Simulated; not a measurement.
## Two runs on Si3O2

System: Si3O2 (R-3m, 5 atoms in the cell).
Method of the first run: DFT PBE, scalar-relativistic, plane waves, PAW, no spin polarisation.

The structure was made by swapping elements on the sites of another compound; it need not be a known phase. Text and figures count atoms from 1; the logs count them from 0 in places.

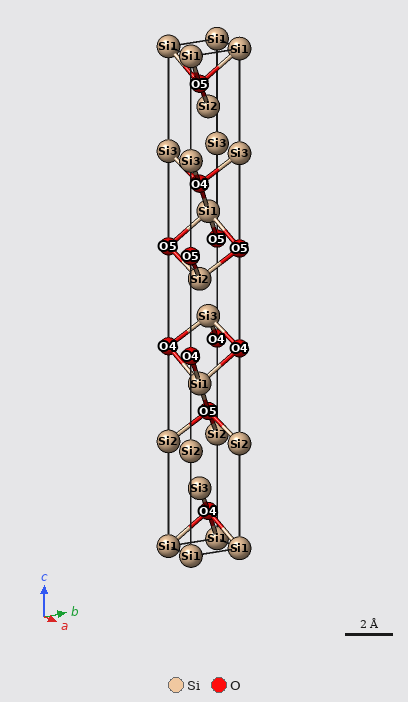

Fig. 1: The structure (ball-and-stick view of the cell 3 times as large as that of the calculation, set on its symmetry axes, seen slightly off an axis; atoms are numbered from 1 in the order of the input). Near neighbours in the crystal (not all of them lie inside the picture): Si has 6 O at 2.31 Å; Si has 3 O at 2.18 Å; O has 6 Si at 2.18 to 2.31 Å.

**Input, the first run**
```yaml
crystal:
  lattice:
    - [1.5570244445, 0.8989484822, 7.2175981097]
    - [-1.5570244445, 0.8989484822, 7.2175981097]
    - [0.0, -1.7978969643, 7.2175981097]
  atoms:
    - { symbol: Si, position: [0.0, 0.0, 0.0] }
    - { symbol: Si, position: [0.2095, 0.2095, 0.2095] }
    - { symbol: Si, position: [0.7905, 0.7905, 0.7905] }
    - { symbol: O, position: [0.4, 0.4, 0.4] }
    - { symbol: O, position: [0.6, 0.6, 0.6] }
basis:
  ecutwfc: 420
kpoints:
  mp_grid: { grid: [6, 6, 6] }
hamiltonian:
  xc: pbe
scf:
  occupations: { method: gaussian, width: 0.1 }
  lower_state_search: "off"
output:
  forces: true
  stress: true
  eigenvalues: true
```

Launched with:
```bash
dft run input.yaml --threads 1 --pin off --max-ram 2560MiB --backend cpu --events-out ev --progress --plain --runs-dir out
```

Hardware: 1 thread of Intel Xeon @ 2.50GHz (Skylake/Cascade Lake), 192 GiB of memory available, shared host.

**Output, shortened to warnings, some set-up lines, iterations and results (the first run)**
```
Basis set: ecut = 420 eV, 1177 PW (Γ), FFT grids on a1−a3, a2−a3, a3, exchange–correlation on 48×48×100 points (8 copies of the dense FFT grid, shifted against one another)
Symmetry: 12 space group operations
k-points: 32 of 216
Initial density: superposition of atomic densities (neutral atoms: chi_scale 0, normalization atom), corrected by the library's trained network
[...]
SCF iter   1: F=—  HF=-3037.560866 eV  |F-HF|=—  |Δ(HF+E_count)|=         —  Δρ=5.00e-3  dr2=4.89e-2  ethr=1.77e-3  ⟨swp⟩=5.2  Hψ=2923  notcnv=0
SCF iter   2: F=—  HF=-3037.559422 eV  |F-HF|=—  |Δ(HF+E_count)|=   1.44e-3  Δρ=3.37e-3  dr2=2.99e-2  ethr=2.04e-4  ⟨swp⟩=1.0  Hψ=800  notcnv=0
SCF iter   3: F=—  HF=-3037.556163 eV  |F-HF|=—  |Δ(HF+E_count)|=   3.26e-3  Δρ=1.19e-3  dr2=2.94e-3  ethr=1.24e-4  ⟨swp⟩=2.2  Hψ=660  notcnv=0
SCF iter   4: F=—  HF=-3037.555786 eV  |F-HF|=—  |Δ(HF+E_count)|=   3.77e-4  Δρ=2.35e-4  dr2=2.46e-5  ethr=1.23e-5  ⟨swp⟩=2.4  Hψ=756  notcnv=0
SCF iter   5: F=—  HF=-3037.555748 eV  |F-HF|=—  |Δ(HF+E_count)|=   3.81e-5  Δρ=6.13e-5  dr2=1.89e-6  ethr=1.03e-7  ⟨swp⟩=2.3  Hψ=851  notcnv=0
SCF iter   6: F=-3037.555749 eV  HF=-3037.555749 eV  |F-HF|=8.88e-8  |Δ(HF+E_count)|=   1.05e-6  Δρ=1.64e-5  dr2=7.24e-8  ethr=4.17e-10  ⟨swp⟩=5.8  Hψ=2801  notcnv=0
SCF 1 converged in 6 iterations: F = -3037.555749 eV  dr2 = 7.24e-8
SCF converged after 6 iterations
Free energy (F): -3037.555749 eV
Harris-Foulkes:  -3037.555749 eV  (|F-HF|=8.88e-8)
Internal energy: -3037.546852 eV  (E = F + TS)
E sigma→0 (E₀):  -3037.551301 eV
Entropy (-TS):   -0.008897 eV (-1.779 meV/atom)
Fermi energy:    10.373426 eV
--- Per-component energies (eV) ---
  E_band       = 45.070305
  E_kinetic    = 466.914665
  E_local      = -781.719105  (includes V_loc(G=0)·N_el)
  E_nonlocal   = 173.407022
  E_hartree    = 294.968151
  E_xc         = -314.544726
  E_vxc        = -330.153503  (∫ρ·V_xc dr)
  E_paw        = -1848.995568  (= ΣΔE_a)
  E_vpaw       = -73.320216  (= ΣTr[D̂ρ^β])
  E_aug_tail   = 0.004562  (compensation charges beyond the density's cutoff)
  E_ewald      = -1027.581853
  E_smearing   = -0.008897  (= −TS)
  E_closure    = -0.000000  (closes the sum)
  Σ components = -3037.555749   (vs F -3037.555749, Δ=0.00e0)
--- Forces (eV/Å), atoms counted from 1 ---
  atom   1  Si     0.00000000    -0.00000000    -0.00000000
  atom   2  Si    -0.00000000    -0.00000000    -1.19374581
  atom   3  Si     0.00000000     0.00000000     1.19374581
  atom   4  O      0.00000000    -0.00000000    -0.18687699
  atom   5  O      0.00000000     0.00000000     0.18687699
  max |Σ_I F_I| component: 6.66e-16 eV/Å
--- Stress (GPa, compression-positive) ---
        1.668721       0.000000       0.000000
        0.000000       1.668721       0.000000
        0.000000       0.000000      13.919674
  P = ⅓ Tr σ = 5.7524 GPa (57.524 kbar)
```

For the second run the input was changed thus:
```diff
-    - { symbol: O, position: [0.4, 0.4, 0.4] }
-    - { symbol: O, position: [0.6, 0.6, 0.6] }
+    - { symbol: O, position: [0.4, 0.4, 0.4], spin: 1.0 }
+    - { symbol: O, position: [0.6, 0.6, 0.6], spin: 1.0 }
+  populations: true
+magnetization:
+  spin_polarized: true
```

Predict how the results change.

The energy is the same within 0.01 meV per atom. With spin allowed, the absolute moment of the cell comes to 0.00 μB. The SCF takes 17 iterations against 6. On the same kind of shared host the second run took about 4.7 times as long. The two runs start from different initial densities, which also moves the count.

**Output, shortened to warnings, some set-up lines, iterations and results (the second run)**
```
WARN: the starting moments were not kept: the SCF closed with an absolute magnetisation of 4.0e-6 μB, where they sum to 2 μB in size (2 sites). That is at most 0.1 of that sum. Measured as dr2_m measures the in/out step, that magnetisation stands 1.2e-12 eV from none, at or under the dr2_threshold of 1.0e-7 eV: it is no larger than a step whose dr2_m would equal this threshold. The system may …
Basis set: ecut = 420 eV, 1177 PW (Γ), FFT grids on a1−a3, a2−a3, a3, exchange–correlation on 48×48×100 points (8 copies of the dense FFT grid, shifted against one another)
Symmetry: 12 space group operations
k-points: 32 of 216
Initial density: superposition of atomic densities (chi_scale 0.1, normalization cell, long waves kept (reshape's long-wave potential 0.93 eV rms))
[...]
SCF iter   1: F=—  HF=-3040.138161 eV  |F-HF|=—  |Δ(HF+E_count)|=         —  Δρ=7.11e-2 (↑7.11e-2 ↓3.38e-2)  dr2=2.23e1  dr2_m=8.14e-1  M=0.495 μB ∫|m|=0.667 μB  β_m=0.30  …
SCF iter   2: F=—  HF=-3038.771131 eV  |F-HF|=—  |Δ(HF+E_count)|=    1.37e0  Δρ=4.12e-2 (↑4.12e-2 ↓3.42e-2)  dr2=1.02e1  dr2_m=5.11e-1  M=0.427 μB ∫|m|=0.558 μB  β_m=0.30  …
SCF iter   3: F=—  HF=-3037.469982 eV  |F-HF|=—  |Δ(HF+E_count)|=    1.30e0  Δρ=2.91e-2 (↑2.91e-2 ↓2.59e-2)  dr2=6.26e-1  dr2_m=3.82e-1  M=0.212 μB ∫|m|=0.387 μB  β_m=0.30  …
SCF iter   4: F=—  HF=-3037.447289 eV  |F-HF|=—  |Δ(HF+E_count)|=   2.27e-2  Δρ=2.18e-2 (↑1.91e-2 ↓2.18e-2)  dr2=6.32e-2  dr2_m=2.26e-1  M=0.183 μB ∫|m|=0.325 μB  β_m=0.30  …
SCF iter   5: F=—  HF=-3037.482428 eV  |F-HF|=—  |Δ(HF+E_count)|=   3.51e-2  Δρ=1.61e-2 (↑1.61e-2 ↓1.60e-2)  dr2=4.19e-3  dr2_m=1.42e-1  M=0.143 μB ∫|m|=0.266 μB  β_m=0.30  …
[... 8 lines ...]
SCF iter  14: F=-3037.555749 eV  HF=-3037.555749 eV  |F-HF|=6.93e-8  |Δ(HF+E_count)|=   1.05e-6  Δρ=8.65e-6 (↑8.08e-6 ↓8.65e-6)  dr2=1.84e-8  dr2_m=3.63e-8  M=0.000 μB …
SCF iter  15: F=-3037.555749 eV  HF=-3037.555749 eV  |F-HF|=1.57e-9  |Δ(HF+E_count)|=   1.25e-7  Δρ=1.58e-6 (↑1.58e-6 ↓1.39e-6)  dr2=9.55e-10  dr2_m=1.12e-9  M=0.000 μB …
SCF iter  16: F=-3037.555749 eV  HF=-3037.555749 eV  |F-HF|=8.87e-11  |Δ(HF+E_count)|=   3.20e-9  Δρ=3.94e-7 (↑3.07e-7 ↓3.94e-7)  dr2=6.04e-11  dr2_m=6.28e-11  M=0.000 μB …
SCF iter  17: F=-3037.555749 eV  HF=-3037.555749 eV  |F-HF|=8.19e-12  |Δ(HF+E_count)|=  1.77e-10  Δρ=9.32e-8 (↑8.50e-8 ↓9.32e-8)  dr2=1.28e-12  dr2_m=3.95e-12  M=0.000 μB …
SCF 1 converged in 17 iterations: F = -3037.555749 eV  dr2 = 1.28e-12
SCF converged after 17 iterations
Magnetization: 0.0000 μB (12.0000 up, 12.0000 down)
Absolute magnetization: 0.0000 μB (∫|ρ↑−ρ↓|, with the PAW one-centre terms)
Spin contamination: 0.0000 ħ² per cell (⟨S²⟩ above its minimum at these occupations)
Per-site moments (μB) at R_I (Å): [(1.6362044625208175e-7, 0.9510949796721219), (4.1102969490740035e-7, 0.9004060623522872), (4.1102969491265714e-7, 0.9004060623522872), (-2.9477746358366844e-7, 0.9004060623522872), (-2.9477746361274073e-7, 0.9004060623522872)]
Free energy (F): -3037.555749 eV
Harris-Foulkes:  -3037.555749 eV  (|F-HF|=8.19e-12)
Internal energy: -3037.546852 eV  (E = F + TS)
E sigma→0 (E₀):  -3037.551300 eV
Entropy (-TS):   -0.008897 eV (-1.779 meV/atom)
Fermi energy:    10.373427 eV
--- Per-component energies (eV) ---
  E_band       = 45.070283
  E_kinetic    = 466.914768
  E_local      = -781.719848  (includes V_loc(G=0)·N_el)
  E_nonlocal   = 173.407153
  E_hartree    = 294.968734
  E_xc         = -314.544733
  E_vxc        = -330.153510  (∫ρ·V_xc dr)
  E_paw        = -1848.995635  (= ΣΔE_a)
  E_vpaw       = -73.320318  (= ΣTr[D̂ρ^β])
  E_aug_tail   = 0.004562  (compensation charges beyond the density's cutoff)
  E_ewald      = -1027.581853
  E_smearing   = -0.008897  (= −TS)
  E_closure    = 0.000000  (closes the sum)
  Σ components = -3037.555749   (vs F -3037.555749, Δ=0.00e0)
--- Forces (eV/Å), atoms counted from 1 ---
  atom   1  Si    -0.00000000     0.00000000     0.00000000
  atom   2  Si    -0.00000000    -0.00000000    -1.19367452
  atom   3  Si     0.00000000     0.00000000     1.19367452
  atom   4  O      0.00000000    -0.00000000    -0.18673629
  atom   5  O      0.00000000     0.00000000     0.18673629
  max |Σ_I F_I| component: 2.22e-16 eV/Å
--- Stress (GPa, compression-positive) ---
        1.668405       0.000000       0.000000
        0.000000       1.668405       0.000000
        0.000000       0.000000      13.919745
  P = ⅓ Tr σ = 5.7522 GPa (57.522 kbar)
--- Löwdin populations: 5 sites ---
  site symbol       q [e]    m [muB]
     0     Si      3.3901     0.0000
     1     Si      3.5450     0.0000
     2     Si      3.5450     0.0000
     3      O      6.6231    -0.0000
     4      O      6.6231    -0.0000
  spilling = 0.011407 (of n_electrons = 24.000000)
```

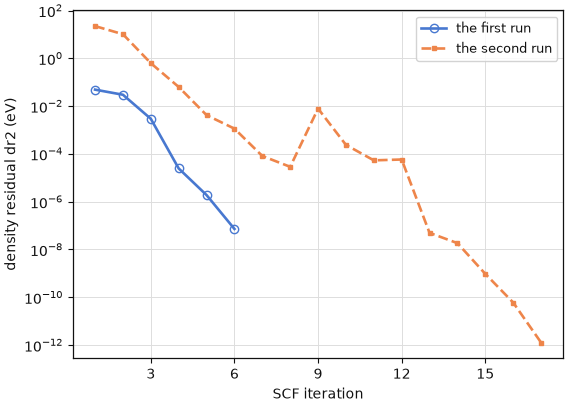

Fig. 2: Convergence of the two runs: density residual dr2 against the SCF iteration. The first run takes 6 iterations in all, and the second run takes 17.

**The two runs side by side**

| quantity | the first run | the second run |
| --- | --- | --- |
| outcome | converged | converged |
| free energy per atom (eV) | −607.5111 | −607.5111 |
| energy per atom, smearing taken to zero (eV) | −607.5103 | −607.5103 |
| gap on the mesh (eV) | 0.00 | 0.00 |
| pressure (GPa) | 5.75 | 5.75 |
| largest force (eV/Å) | 1.194 | 1.194 |
| SCF iterations | 6 | 17 |
| irreducible k-points | 32 | 32 |
| plane waves at Γ | 1177 | 1177 |
| net moment of the cell (μB) | – | 0.00 |
| absolute moment of the cell (μB) | – | 0.00 |
| wall time (shared host) | 2.6 s | 12 s |

For the second run: Warnings: some starting moments were not kept.
